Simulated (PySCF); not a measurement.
Geometry relaxation, with input and output: CH3Si (charge +1)

- system: CH3Si, charge +1
- method: PBE0-D3(BJ)/def2-SVP geometry optimisation, gas phase (PySCF 2.14.0)

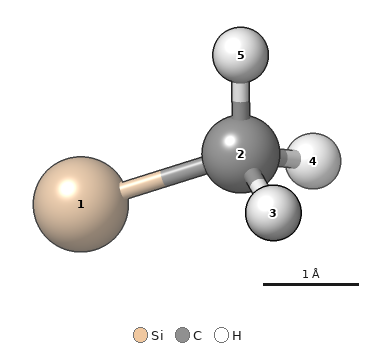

Figure 1. The input geometry (ball-and-stick view, seen at a tilt; atoms are numbered from 1 in the order of the input).

## Input
```
{"job": {"xc": "PBE0", "basis": "def2-SVP", "d3": "d3bj", "grid": 1, "kind": "geom"}, "charge": 1, "multiplicity": 1}
Si    -0.576760     0.181705     0.551807
C     -2.154765     0.644634     1.438134
H     -2.788763     1.295734     0.823144
H     -2.750584    -0.240382     1.694237
H     -1.951753     1.178761     2.374799
```

The first line tells a small driver script what to run in PySCF; the rest is the geometry in Å.

Run on 1 CPU thread, shared host.

Launch command:
```bash
OMP_NUM_THREADS=1 python <driver script> task.json out
```

## Log
```
step   0  E = -328.75661431  max force = 0.020894
step   1  E = -328.75662258  max force = 0.006249
step   2  E = -328.75727858  max force = 0.004840
step   3  E = -328.75787254  max force = 0.004589
step   4  E = -328.75806783  max force = 0.000841
step   5  E = -328.75807335  max force = 0.000198
optimisation converged
```

## Trajectory as extended XYZ (Å, eV, eV/Å), 6 frames, from step=0 to step=5
```
5
Properties=species:S:1:pos:R:3:forces:R:3 step=0 energy=-8945.92314
Si   -0.5768    0.1817    0.5518   -0.8697   0.2563   0.4884
C    -2.1548    0.6446    1.4381    1.0744  -0.3198  -0.6024
H    -2.7888    1.2957    0.8231   -0.1927   0.2570  -0.3045
H    -2.7506   -0.2404    1.6942   -0.1793  -0.4068   0.0616
H    -1.9518    1.1788    2.3748    0.1673   0.2133   0.3569
5
Properties=species:S:1:pos:R:3:forces:R:3 step=1 energy=-8945.92336
Si   -1.2866    0.9494   -0.1063    0.0020  -0.1711   0.3213
C    -2.0457    0.5468    1.5016   -0.0793   0.1791  -0.2316
H    -2.9967    1.1242    1.3800   -0.1092  -0.0022   0.1201
H    -2.3396   -0.5041    1.6947    0.0859  -0.0230  -0.1180
H    -1.5537    0.9445    2.4121    0.1005   0.0172  -0.0918
5
Properties=species:S:1:pos:R:3:forces:R:3 step=2 energy=-8945.94121
Si   -1.2734    0.9321   -0.0874    0.1238  -0.0611  -0.0233
C    -2.0598    0.5575    1.4966   -0.2489   0.1607  -0.0255
H    -3.0209    1.1273    1.4002    0.0341  -0.0848   0.1294
H    -2.3265   -0.5022    1.6771    0.0301  -0.0400  -0.0593
H    -1.5417    0.9461    2.3956    0.0609   0.0252  -0.0212
5
Properties=species:S:1:pos:R:3:forces:R:3 step=3 energy=-8945.95738
Si   -1.2404    0.9052   -0.0725    0.1266   0.0004  -0.1430
C    -2.0846    0.5762    1.4884   -0.2360   0.1172   0.0351
H    -3.0578    1.1248    1.4454    0.0901  -0.0892   0.0781
H    -2.3114   -0.4967    1.6497   -0.0019  -0.0370   0.0023
H    -1.5282    0.9514    2.3710    0.0211   0.0085   0.0274
5
Properties=species:S:1:pos:R:3:forces:R:3 step=4 energy=-8945.96269
Si   -1.2121    0.8861   -0.0677    0.0263   0.0065  -0.0422
C    -2.1036    0.5911    1.4812   -0.0432   0.0331  -0.0149
H    -3.0822    1.1192    1.4830    0.0231  -0.0201   0.0143
H    -2.3026   -0.4907    1.6315   -0.0067  -0.0162   0.0183
H    -1.5218    0.9551    2.3540    0.0004  -0.0033   0.0245
5
Properties=species:S:1:pos:R:3:forces:R:3 step=5 energy=-8945.96284
Si   -1.2090    0.8851   -0.0691    0.0029   0.0017  -0.0067
C    -2.1051    0.5927    1.4798   -0.0015   0.0065  -0.0102
H    -3.0838    1.1182    1.4866    0.0038  -0.0038   0.0033
H    -2.3023   -0.4899    1.6313   -0.0025  -0.0018   0.0069
H    -1.5221    0.9548    2.3535   -0.0027  -0.0026   0.0067
```

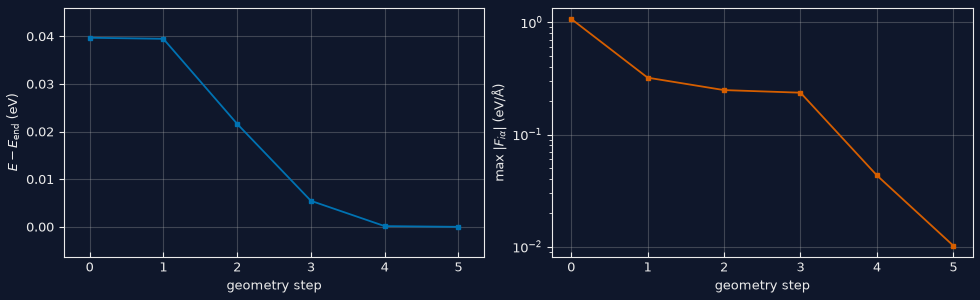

Figure 2. Progress of the relaxation, step by step (steps are counted from 0).

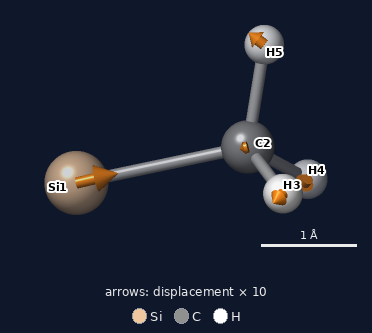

Figure 3. The starting structure with the displacements as orange arrows, magnified 10 times (ball-and-stick view, seen at a tilt). The two geometries are laid on each other by the best rigid fit. Over 5 geometry steps the energy falls by 0.040 eV. The largest force component goes from 1.1 to 0.01 eV/Å. The atom that moves furthest after the best rigid fit is Si1 (0.046 Å). Largest moves by element: Si 0.046 Å, H 0.021 Å, C 0.009 Å. Distances before and after: Si1–C2 1.868 → 1.813 Å, C2–H3 1.097 → 1.111 Å. (Atoms are counted from 1 in the order of the input.)

## Summary

- outcome: converged
- total energy: −328.758073 hartree
- point group: C3v
- wall time: 2.9 s
- peak memory: 0.51 GiB

Hardware used: one thread of Arm Neoverse V1. The machine was shared with other jobs.
